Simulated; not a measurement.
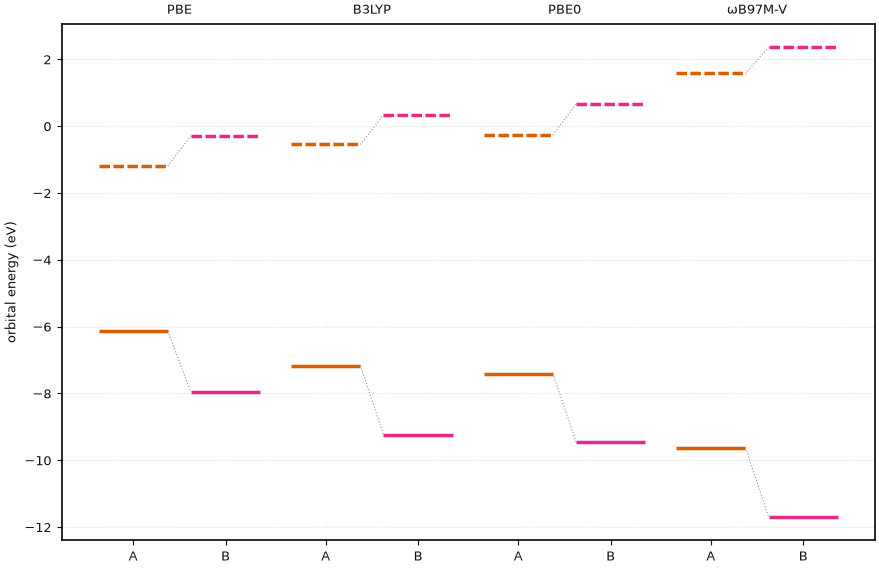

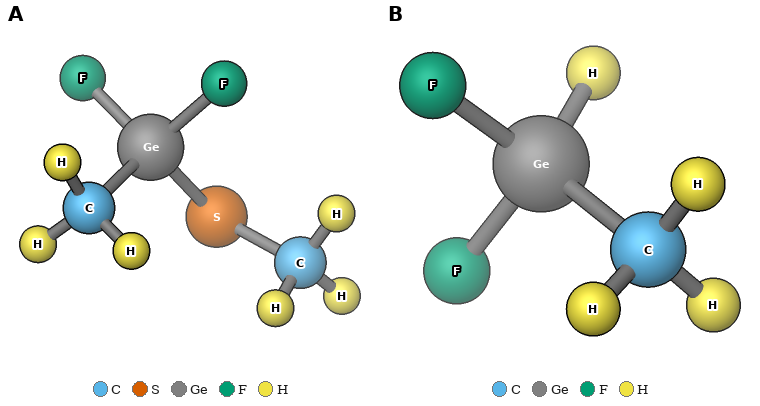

One change: A, C₂H₆F₂GeS (SMILES C[S][Ge]([CH3])([F])[F]), becomes B, CH₄F₂Ge (SMILES [CH3][GeH]([F])[F]). CH₃S (bound through S) on Ge is replaced by H. HOMO (solid) and LUMO (dashed) computed in def2-TZVPP at PBE0-D4/def2-TZVP geometries, both minima by their frequencies, gas phase. Empty levels above zero depend strongly on the basis.

Question: What does the change do to HOMO and LUMO?

Answer: PBE: the HOMO falls by 1.83 eV, the LUMO rises by 0.90 eV, and the separation goes from 4.94 to 7.67 eV. B3LYP: the HOMO falls by 2.07 eV, the LUMO rises by 0.88 eV, and the separation goes from 6.62 to 9.57 eV. PBE0: the HOMO falls by 2.05 eV, the LUMO rises by 0.91 eV, and the separation goes from 7.15 to 10.11 eV. ωB97M-V: the HOMO falls by 2.07 eV, the LUMO rises by 0.78 eV, and the separation goes from 11.20 to 14.05 eV.

Question: Do the functionals agree on the effect?

Answer: They agree on the direction for both levels; the HOMO shift lies between −2.07 and −1.83 eV and the LUMO shift between 0.78 and 0.91 eV, while the separations themselves differ by up to 6.4 eV between functionals.

Known limits of this run: one conformer of each flexible molecule.
